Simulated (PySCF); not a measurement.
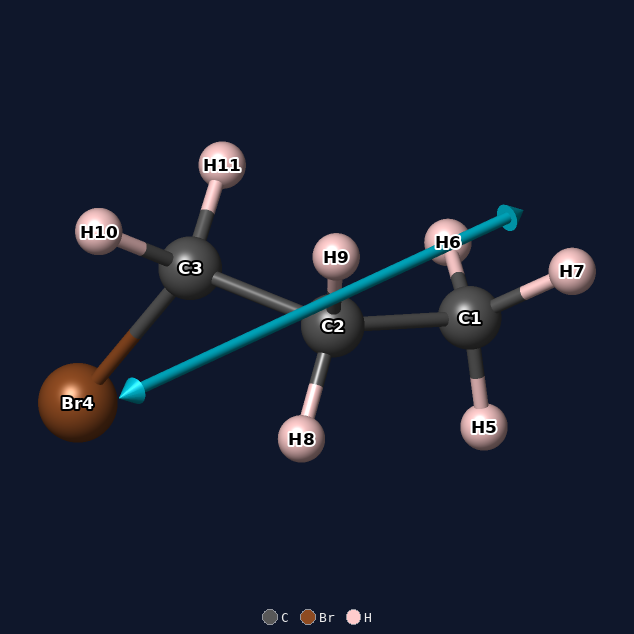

The double arrow shows the direction of the transition dipole to excited singlet state 3 (its length means nothing). Geometry: a frame of a GFN2-xTB molecular-dynamics simulation, not a minimum. Method: TDDFT PBE0/def2-SVPD, vertical, gas phase, core orbitals frozen in the response (PySCF 2.14.0).

Question. Give its energy, strength and character.

Answer. 7.32 eV (169 nm), oscillator strength 0.024, mainly HOMO → LUMO+1 (weight 0.94); transition dipole 0.93 D.

The TDDFT PBE0/def2-SVPD run behind this (11 atoms in its input) needed 35 s of wall time on one thread (processor not recorded).
